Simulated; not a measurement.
**CH₅GeNSSi: molecular dynamics (part 2 of 3)**

CH₅GeNSSi; RKS BLYP-d4/def2-SVP. The geometry comes from this level: PBE0-D4/def2-TZVP.

Geometry of the input (Å):
```
Si -1.7152  0.2822  -0.4439
S  -0.6583  -1.4127  -1.1534
Ge 1.4049  -0.4807  -1.5030
C  2.0428  -0.5133  1.7586
N  1.7953  -0.3636  0.6540
H  -1.7672  1.3684  -1.4561
H  -1.0981  0.8262  0.7979
H  -3.1092  -0.1307  -0.1169
H  0.9201  1.0290  -1.3283
H  2.2683  -0.6561  2.7943
```

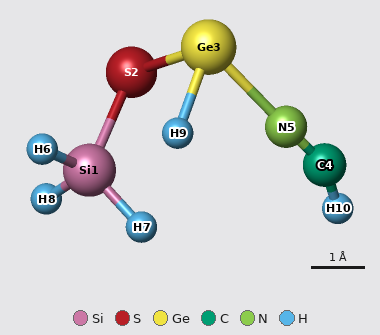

*The geometry at step 16 of the log (ball-and-stick view, seen at a tilt; atoms are numbered from 1 in the order of the input).*

## Trajectory as extended XYZ, continued
```
10
Properties=species:S:1:pos:R:3:forces:R:3 step=3 time_fs=3.0 energy=-77824.96750 temperature=994.7
Si   -1.7124    0.3050   -0.4535   -0.7787  -1.7434   2.7661
S    -0.6586   -1.4253   -1.1637   -0.3155  -0.7121   0.0390
Ge    1.4009   -0.4787   -1.4972    1.2332  -1.9013  -0.7350
C     2.0706   -0.5123    1.7611   -0.3965  -0.3533   1.6710
N     1.8106   -0.3548    0.6329    0.3834  -0.2205   0.5312
H    -1.8015    1.2196   -1.5257   -0.1290   1.4600  -0.9991
H    -1.1167    0.7975    0.9370   -0.3200  -0.0248  -1.2012
H    -3.1564   -0.2172   -0.0179    0.9449   0.5299  -0.4709
H     0.8421    0.8263   -1.1504   -0.7625   2.6042   0.2273
H     2.1149   -0.7021    2.8906    0.1407   0.3613  -1.8283
10
Properties=species:S:1:pos:R:3:forces:R:3 step=5 time_fs=5.0 energy=-77824.81730 temperature=843.9
Si   -1.7117    0.3177   -0.4557   -0.8685  -1.7355   2.4043
S    -0.6593   -1.4348   -1.1706   -0.3901  -0.6861   0.1401
Ge    1.3990   -0.4784   -1.4938    0.8137  -0.9158  -0.6024
C     2.0881   -0.5131    1.7699   -1.2689  -0.0206  -1.0900
N     1.8217   -0.3495    0.6192    1.0596  -0.6876   2.9401
H    -1.8297    1.1825   -1.6135   -0.1001   1.0038  -0.2770
H    -1.1424    0.7777    0.9800   -0.2809   0.0820  -1.4728
H    -3.1488   -0.2527    0.0285    1.0436   0.6749  -0.6520
H     0.7594    0.7998   -1.0235   -0.4050   1.9349  -0.0432
H     2.0184   -0.7182    2.8811    0.3965   0.3499  -1.3470
10
Properties=species:S:1:pos:R:3:forces:R:3 step=6 time_fs=6.0 energy=-77824.81991 temperature=842.9
Si   -1.7118    0.3231   -0.4555   -0.8523  -1.5140   1.7672
S    -0.6597   -1.4398   -1.1740   -0.4116  -0.6543   0.1817
Ge    1.3983   -0.4785   -1.4922    0.3855  -0.0837  -0.3453
C     2.0955   -0.5136    1.7736   -1.5043   0.1930  -2.5563
N     1.8283   -0.3474    0.6150    1.2726  -0.8324   3.6432
H    -1.8454    1.1800   -1.6638   -0.0506   0.6102   0.3088
H    -1.1595    0.7687    0.9807   -0.1970   0.1644  -1.4244
H    -3.1300   -0.2610    0.0427    0.9304   0.6716  -0.6871
H     0.7108    0.8170   -0.9596   -0.0059   1.2127  -0.3397
H     1.9753   -0.7210    2.8548    0.4333   0.2326  -0.5483
10
Properties=species:S:1:pos:R:3:forces:R:3 step=7 time_fs=7.0 energy=-77824.78654 temperature=811.0
Si   -1.7123    0.3280   -0.4547   -0.7727  -1.2993   1.0161
S    -0.6604   -1.4451   -1.1773   -0.4193  -0.6031   0.2174
Ge    1.3976   -0.4786   -1.4907   -0.0093   0.6114  -0.0899
C     2.1017   -0.5139    1.7753   -1.5419   0.3860  -3.7285
N     1.8357   -0.3459    0.6133    1.3688  -0.8912   3.8649
H    -1.8616    1.1833   -1.7111    0.0037   0.2618   0.8389
H    -1.1785    0.7612    0.9677   -0.0712   0.2682  -1.2427
H    -3.1023   -0.2629    0.0503    0.7051   0.6119  -0.6788
H     0.6622    0.8459   -0.8990    0.3602   0.5840  -0.6158
H     1.9364   -0.7216    2.8233    0.3766   0.0702   0.4184
10
Properties=species:S:1:pos:R:3:forces:R:3 step=8 time_fs=8.0 energy=-77824.71765 temperature=746.7
Si   -1.7129    0.3324   -0.4535   -0.6129  -1.1313   0.1961
S    -0.6611   -1.4505   -1.1806   -0.4158  -0.5325   0.2488
Ge    1.3969   -0.4786   -1.4892   -0.2981   1.0736   0.0900
C     2.1066   -0.5139    1.7739   -1.4205   0.4743  -4.1605
N     1.8440   -0.3451    0.6143    1.3380  -0.8555   3.5471
H    -1.8777    1.1891   -1.7504    0.0532   0.0010   1.2379
H    -1.1981    0.7563    0.9428    0.1015   0.4010  -0.9076
H    -3.0678   -0.2589    0.0514    0.3523   0.4863  -0.6165
H     0.6170    0.8804   -0.8443    0.6222   0.1475  -0.8131
H     1.9010   -0.7215    2.7958    0.2800  -0.0644   1.1777
10
Properties=species:S:1:pos:R:3:forces:R:3 step=9 time_fs=9.0 energy=-77824.64327 temperature=674.7
Si   -1.7138    0.3365   -0.4523   -0.3669  -1.0136  -0.6888
S    -0.6620   -1.4561   -1.1837   -0.4028  -0.4441   0.2776
Ge    1.3961   -0.4785   -1.4876   -0.4745   1.3192   0.1849
C     2.1104   -0.5136    1.7692   -1.2522   0.3683  -3.4236
N     1.8533   -0.3448    0.6177    1.1760  -0.7249   2.6497
H    -1.8934    1.1949   -1.7778    0.0945  -0.1694   1.4889
H    -1.2168    0.7553    0.9093    0.3203   0.5669  -0.4154
H    -3.0300   -0.2502    0.0466   -0.1303   0.2904  -0.4925
H     0.5777    0.9163   -0.7973    0.7723  -0.1045  -0.9231
H     1.8684   -0.7220    2.7795    0.2636  -0.0882   1.3422
10
Properties=species:S:1:pos:R:3:forces:R:3 step=10 time_fs=10.0 energy=-77824.56334 temperature=595.9
Si   -1.7148    0.3402   -0.4513   -0.0451  -0.9420  -1.6030
S    -0.6629   -1.4618   -1.1868   -0.3767  -0.3383   0.3050
Ge    1.3953   -0.4782   -1.4861   -0.5915   1.4477   0.2644
C     2.1132   -0.5129    1.7617   -1.1180   0.0596  -1.5129
N     1.8634   -0.3450    0.6230    0.8876  -0.5101   1.1717
H    -1.9081    1.1991   -1.7910    0.1272  -0.2598   1.5993
H    -1.2324    0.7597    0.8717    0.5673   0.7573   0.1908
H    -2.9934   -0.2388    0.0371   -0.7086   0.0365  -0.3113
H     0.5459    0.9512   -0.7592    0.8583  -0.2616  -0.9843
H     1.8382   -0.7233    2.7762    0.3995   0.0109   0.8803
10
Properties=species:S:1:pos:R:3:forces:R:3 step=12 time_fs=12.0 energy=-77824.35949 temperature=405.4
Si   -1.7168    0.3466   -0.4512    0.5772  -0.9531  -2.8476
S    -0.6652   -1.4735   -1.1928   -0.3229  -0.0993   0.3666
Ge    1.3935   -0.4771   -1.4829   -0.7218   1.5630   0.3525
C     2.1162   -0.5118    1.7453   -0.8635  -0.7471   3.5380
N     1.8852   -0.3464    0.6346    0.1498   0.0470  -2.5961
H    -1.9337    1.1999   -1.7716    0.1649  -0.2207   1.4188
H    -1.2452    0.7919    0.8079    0.9312   1.0466   1.1940
H    -2.9461   -0.2175    0.0111   -1.7014  -0.4393   0.0817
H     0.5072    1.0125   -0.7115    0.9449  -0.4752  -1.0443
H     1.7916   -0.7243    2.7877    0.8415   0.2780  -0.4636
10
Properties=species:S:1:pos:R:3:forces:R:3 step=13 time_fs=13.0 energy=-77824.33666 temperature=385.9
Si   -1.7175    0.3494   -0.4526    0.7106  -1.0716  -2.6995
S    -0.6665   -1.4795   -1.1956   -0.3076   0.0260   0.4034
Ge    1.3924   -0.4762   -1.4812   -0.7764   1.6415   0.3761
C     2.1166   -0.5120    1.7403   -0.7300  -0.9997   5.2355
N     1.8964   -0.3471    0.6384   -0.1141   0.2667  -4.0222
H    -1.9442    1.1968   -1.7408    0.1611  -0.0760   1.1085
H    -1.2389    0.8225    0.7912    0.9094   1.0130   1.2420
H    -2.9448   -0.2121   -0.0015   -1.7969  -0.5076   0.1820
H     0.5013    1.0368   -0.7025    0.9932  -0.6154  -1.0818
H     1.7794   -0.7214    2.7897    0.9507   0.3230  -0.7440
10
Properties=species:S:1:pos:R:3:forces:R:3 step=14 time_fs=14.0 energy=-77824.42977 temperature=472.5
Si   -1.7180    0.3517   -0.4549    0.6692  -1.2891  -1.9211
S    -0.6679   -1.4854   -1.1982   -0.3033   0.1543   0.4441
Ge    1.3912   -0.4751   -1.4794   -0.7858   1.6739   0.3569
C     2.1164   -0.5130    1.7395   -0.6437  -1.0349   5.6122
N     1.9075   -0.3476    0.6394   -0.1953   0.3538  -4.5214
H    -1.9531    1.1930   -1.6993    0.1310   0.1716   0.6340
H    -1.2238    0.8628    0.7863    0.7226   0.8110   0.9254
H    -2.9608   -0.2116   -0.0125   -1.5226  -0.4116   0.1794
H     0.5049    1.0553   -0.7038    1.0061  -0.7143  -1.0888
H     1.7763   -0.7154    2.7846    0.9216   0.2853  -0.6208
10
Properties=species:S:1:pos:R:3:forces:R:3 step=15 time_fs=15.0 energy=-77824.58687 temperature=617.9
Si   -1.7182    0.3537   -0.4578    0.5018  -1.5999  -0.7158
S    -0.6694   -1.4913   -1.2008   -0.3111   0.2860   0.4879
Ge    1.3899   -0.4738   -1.4777   -0.7440   1.6484   0.2913
C     2.1157   -0.5148    1.7432   -0.6015  -0.8331   4.4954
N     1.9184   -0.3479    0.6373   -0.0905   0.2820  -3.9254
H    -1.9608    1.1909   -1.6518    0.0685   0.5210   0.0160
H    -1.2019    0.9109    0.7904    0.4310   0.4812   0.3957
H    -2.9914   -0.2151   -0.0217   -0.9792  -0.1983   0.1037
H     0.5180    1.0671   -0.7156    0.9768  -0.7590  -1.0584
H     1.7820   -0.7066    2.7735    0.7482   0.1718  -0.0904
10
Properties=species:S:1:pos:R:3:forces:R:3 step=16 time_fs=16.0 energy=-77824.70968 temperature=734.0
Si   -1.7183    0.3551   -0.4610    0.2894  -1.9525   0.5776
S    -0.6710   -1.4970   -1.2032   -0.3307   0.4209   0.5329
Ge    1.3885   -0.4722   -1.4759   -0.6531   1.5636   0.1828
C     2.1145   -0.5173    1.7506   -0.5618  -0.4570   2.2262
N     1.9293   -0.3480    0.6325    0.1220   0.0858  -2.4726
H    -1.9678    1.1937   -1.6042   -0.0187   0.9227  -0.6523
H    -1.1758    0.9636    0.7982    0.1203   0.1024  -0.1529
H    -3.0313   -0.2204   -0.0299   -0.3429   0.0506   0.0063
H     0.5404    1.0716   -0.7374    0.9071  -0.7476  -0.9915
H     1.7948   -0.6962    2.7616    0.4685   0.0111   0.7434
10
Properties=species:S:1:pos:R:3:forces:R:3 step=17 time_fs=17.0 energy=-77824.75517 temperature=781.7
Si   -1.7183    0.3558   -0.4640    0.0768  -2.2276   1.6131
S    -0.6727   -1.5027   -1.2054   -0.3597   0.5580   0.5770
Ge    1.3871   -0.4705   -1.4740   -0.5342   1.4495   0.0500
C     2.1129   -0.5202    1.7597   -0.5314  -0.0452  -0.3704
N     1.9403   -0.3480    0.6260    0.3357  -0.1612  -0.6556
H    -1.9751    1.2054   -1.5628   -0.0977   1.2546  -1.1917
H    -1.1486    1.0172    0.8045   -0.1456  -0.2557  -0.5914
H    -3.0745   -0.2253   -0.0381    0.2399   0.2696  -0.0742
H     0.5716    1.0690   -0.7687    0.8178  -0.7108  -0.9061
H     1.8122   -0.6857    2.7568    0.1984  -0.1313   1.5492
10
Properties=species:S:1:pos:R:3:forces:R:3 step=19 time_fs=19.0 energy=-77824.84204 temperature=868.3
Si   -1.7183    0.3549   -0.4682   -0.3928  -1.9949   2.0983
S    -0.6764   -1.5135   -1.2093   -0.4289   0.8325   0.6563
Ge    1.3840   -0.4664   -1.4703   -0.2669   1.2146  -0.2453
C     2.1083   -0.5257    1.7756   -0.7602   0.3690  -3.0201
N     1.9631   -0.3486    0.6129    0.5218  -0.5497   2.3712
H    -1.9925    1.2657   -1.5163   -0.0564   1.1386  -1.2436
H    -1.1001    1.1144    0.7976   -0.4552  -0.7783  -1.0084
H    -3.1497   -0.2257   -0.0570    1.0038   0.5222  -0.1344
H     0.6567    1.0433   -0.8567    0.6325  -0.6531  -0.7285
H     1.8516   -0.6689    2.7942    0.2023  -0.1008   1.2545
10
Properties=species:S:1:pos:R:3:forces:R:3 step=20 time_fs=20.0 energy=-77824.92714 temperature=946.8
Si   -1.7184    0.3534   -0.4692   -0.6403  -1.4687   1.6436
S    -0.6784   -1.5185   -1.2110   -0.4472   0.9744   0.6893
Ge    1.3823   -0.4641   -1.4685   -0.0656   0.9456  -0.4099
C     2.1051   -0.5281    1.7801   -0.9253   0.3670  -2.7418
N     1.9750   -0.3493    0.6083    0.4715  -0.6370   3.1719
H    -2.0023    1.3132   -1.5116    0.0724   0.6619  -0.8147
H    -1.0819    1.1528    0.7802   -0.5066  -0.9326  -1.0207
H    -3.1743   -0.2189   -0.0683    1.1811   0.5608  -0.1184
H     0.7088    1.0208   -0.9117    0.4688  -0.4930  -0.5808
H     1.8736   -0.6623    2.8336    0.3912   0.0217   0.1815
10
Properties=species:S:1:pos:R:3:forces:R:3 step=21 time_fs=21.0 energy=-77824.97889 temperature=995.6
Si   -1.7188    0.3513   -0.4696   -0.8455  -0.8530   1.0094
S    -0.6806   -1.5232   -1.2125   -0.4497   1.1200   0.7180
Ge    1.3807   -0.4617   -1.4668    0.2095   0.4723  -0.6056
C     2.1012   -0.5302    1.7825   -0.9672   0.3270  -2.0216
N     1.9872   -0.3506    0.6059    0.3524  -0.6508   3.4975
H    -2.0115    1.3671   -1.5148    0.2168   0.0858  -0.3236
H    -1.0685    1.1824    0.7531   -0.5047  -1.0231  -0.9377
H    -3.1877   -0.2067   -0.0808    1.2467   0.5547  -0.0799
H     0.7655    0.9935   -0.9722    0.2251  -0.1478  -0.3689
H     1.8995   -0.6555    2.8747    0.5166   0.1150  -0.8879
10
Properties=species:S:1:pos:R:3:forces:R:3 step=22 time_fs=22.0 energy=-77824.97537 temperature=993.2
Si   -1.7194    0.3490   -0.4697   -0.9716  -0.2931   0.3566
S    -0.6829   -1.5276   -1.2138   -0.4427   1.2642   0.7434
Ge    1.3791   -0.4592   -1.4651    0.5697  -0.2706  -0.8571
C     2.0965   -0.5321    1.7832   -0.8606   0.2891  -1.2451
N     1.9997   -0.3522    0.6059    0.1933  -0.5981   3.4343
H    -2.0185    1.4219   -1.5211    0.3351  -0.4468   0.0849
H    -1.0599    1.2021    0.7170   -0.4543  -1.0491  -0.7703
H    -3.1891   -0.1892   -0.0940    1.2062   0.5087  -0.0211
H     0.8242    0.9649   -1.0363   -0.1040   0.4469  -0.0926
H     1.9303   -0.6475    2.9073    0.5289   0.1488  -1.6330
10
Properties=species:S:1:pos:R:3:forces:R:3 step=23 time_fs=23.0 energy=-77824.93153 temperature=952.7
Si   -1.7204    0.3466   -0.4696   -0.9905   0.1328  -0.2693
S    -0.6853   -1.5316   -1.2148   -0.4276   1.4032   0.7646
Ge    1.3776   -0.4568   -1.4636    0.9638  -1.2226  -1.1144
C     2.0912   -0.5337    1.7829   -0.6422   0.2592  -0.5740
N     2.0123   -0.3543    0.6082    0.0120  -0.4892   3.0451
H    -2.0224    1.4723   -1.5266    0.4101  -0.8651   0.3592
H    -1.0557    1.2118    0.6735   -0.3496  -0.9988  -0.5139
H    -3.1789   -0.1668   -0.1075    1.0447   0.4198   0.0606
H     0.8820    0.9405   -1.1012   -0.4672   1.2332   0.1994
H     1.9661   -0.6382    2.9243    0.4465   0.1275  -1.9572
10
Properties=species:S:1:pos:R:3:forces:R:3 step=24 time_fs=24.0 energy=-77824.87994 temperature=904.8
Si   -1.7217    0.3442   -0.4697   -0.8868   0.4017  -0.8866
S    -0.6879   -1.5352   -1.2156   -0.4086   1.5309   0.7808
Ge    1.3762   -0.4545   -1.4622    1.2973  -2.1663  -1.3030
C     2.0853   -0.5351    1.7822   -0.3622   0.2342  -0.0898
N     2.0249   -0.3567    0.6127   -0.1764  -0.3364   2.3955
H    -2.0223    1.5144   -1.5286    0.4427  -1.1563   0.5056
H    -1.0549    1.2119    0.6251   -0.1795  -0.8564  -0.1603
H    -3.1587   -0.1404   -0.1203    0.7366   0.2824   0.1698
H     0.9353    0.9280   -1.1642   -0.7697   2.0019   0.4298
H     2.0062   -0.6276    2.9225    0.3065   0.0642  -1.8418
10
Properties=species:S:1:pos:R:3:forces:R:3 step=26 time_fs=26.0 energy=-77824.83758 temperature=860.7
Si   -1.7252    0.3399   -0.4709   -0.3183   0.5059  -2.1441
S    -0.6934   -1.5410   -1.2165   -0.3866   1.7218   0.7962
Ge    1.3739   -0.4509   -1.4599    1.4538  -2.7266  -1.3325
C     2.0729   -0.5373    1.7807    0.1657   0.1902   0.0260
N     2.0496   -0.3622    0.6260   -0.5166   0.0427   0.6071
H    -2.0095    1.5638   -1.5177    0.4115  -1.4076   0.5123
H    -1.0560    1.1898    0.5279    0.3615  -0.2942   0.7882
H    -3.1016   -0.0813   -0.1398   -0.3433  -0.1248   0.4752
H     1.0185    0.9644   -1.2769   -0.8638   2.2323   0.5181
H     2.0938   -0.6056    2.8716    0.0360  -0.1396  -0.2465
10
Properties=species:S:1:pos:R:3:forces:R:3 step=27 time_fs=27.0 energy=-77824.80259 temperature=826.7
Si   -1.7272    0.3380   -0.4725    0.0745   0.4025  -2.6757
S    -0.6963   -1.5431   -1.2166   -0.3914   1.7737   0.7937
Ge    1.3730   -0.4496   -1.4590    1.3188  -2.1706  -1.2736
C     2.0668   -0.5382    1.7801    0.3006   0.1505  -0.1978
N     2.0615   -0.3649    0.6336   -0.6457   0.2400  -0.4049
H    -1.9970    1.5687   -1.5047    0.3617  -1.3912   0.4092
H    -1.0528    1.1730    0.4883    0.6675   0.0356   1.2633
H    -3.0751   -0.0524   -0.1436   -0.9907  -0.3436   0.6467
H     1.0475    1.0155   -1.3257   -0.7029   1.5446   0.4569
H     2.1386   -0.5960    2.8378    0.0076  -0.2415   0.9824
10
Properties=species:S:1:pos:R:3:forces:R:3 step=28 time_fs=28.0 energy=-77824.74750 temperature=777.6
Si   -1.7291    0.3363   -0.4750    0.4218   0.2568  -2.9496
S    -0.6993   -1.5447   -1.2164   -0.4038   1.7943   0.7833
Ge    1.3724   -0.4487   -1.4583    1.1604  -1.4001  -1.2564
C     2.0609   -0.5390    1.7792    0.3484   0.0680  -0.0298
N     2.0729   -0.3675    0.6410   -0.7368   0.4268  -1.4284
H    -1.9811    1.5602   -1.4878    0.2939  -1.2774   0.2408
H    -1.0433    1.1566    0.4607    0.8881   0.2640   1.5885
H    -3.0581   -0.0269   -0.1411   -1.4876  -0.5032   0.7824
H     1.0697    1.0814   -1.3702   -0.5276   0.6736   0.4139
H     2.1835   -0.5888    2.8133    0.0432  -0.3028   1.8552
10
Properties=species:S:1:pos:R:3:forces:R:3 step=29 time_fs=29.0 energy=-77824.72929 temperature=760.7
Si   -1.7309    0.3346   -0.4785    0.6170   0.0994  -2.7995
S    -0.7025   -1.5458   -1.2160   -0.4181   1.7859   0.7649
Ge    1.3719   -0.4479   -1.4578    1.0317  -0.7006  -1.2919
C     2.0554   -0.5397    1.7784    0.4326  -0.0607   0.9741
N     2.0839   -0.3697    0.6473   -0.7848   0.5885  -2.3612
H    -1.9623    1.5395   -1.4686    0.2097  -1.0497  -0.0009
H    -1.0252    1.1427    0.4483    0.9285   0.2941   1.6570
H    -3.0553   -0.0061   -0.1311   -1.6348  -0.5547   0.8307
H     1.0869    1.1537   -1.4107   -0.3940  -0.0957   0.4048
H     2.2289   -0.5844    2.8066    0.0122  -0.3065   1.8220
```

The run behind this (10 atoms in its input) needed 59 s of wall time on 4 threads of Arm Neoverse V2. Launch command: `dft run in.yaml --threads 4 --pin off --events-out ev --progress --plain --max-ram 10444MiB`. The host was shared with other jobs. The program was a development build.
